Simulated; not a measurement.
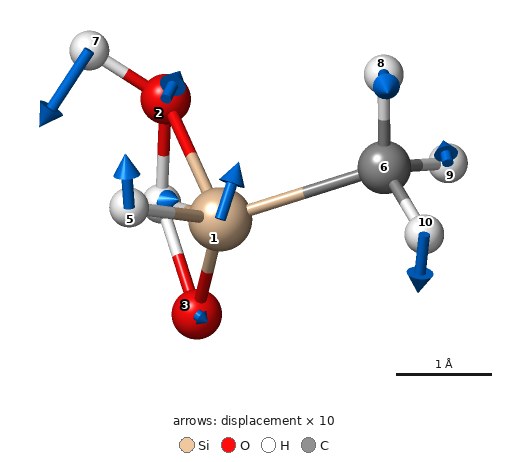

This is a constrained relaxation of CH$_{6}$O$_{2}$Si. The starting structure is drawn; blue arrows show the displacements, magnified 10 times. The two geometries are superimposed by the best rigid fit.

Style: ball-and-stick. Shown at a tilt.

The reaction that was planned forms O2–H4 and breaks Si1–O2, O3–H4 (atoms numbered from 1 in input order).

Computed with an electronic-structure code, RKS PBE0-D4/def2-SVP. (held fixed: the distance between atoms 2 (O) and 4 (H), the distance between atoms 1 (Si) and 2 (O), the distance between atoms 3 (O) and 4 (H), counting from 1; force threshold 0.04 eV/Å; at most 150 steps)

Atoms of which element are displaced furthest, and by how much?

Hydrogen: up to 0.098 Å, against 0.064 Å for silicon.

What did the optimiser do to the structure, and how much energy did it gain?

The atom that moves furthest after the best rigid fit is an H atom (0.098 Å). By element the largest moves are H 0.098 Å, Si 0.064 Å, O 0.048 Å, C 0.005 Å. Some distances before and after: O–Si 1.565 → 1.604 Å, C–Si 1.888 → 1.852 Å, H–Si 1.459 → 1.494 Å, H–Si 1.866 → 1.832 Å. Bond angles that change, for instance: H–O–H 119.9° → 113.4°, Si–O–H 123.0° → 117.9°, O–Si–C 105.8° → 108.1°. The energy falls by 2.23 kcal/mol in 5 geometry steps. The largest force component left free by the constraints goes from 1.8 to 0.026 eV/Å. Cost: 8 s on 4 threads of Intel Xeon @ 2.70GHz (shared host).
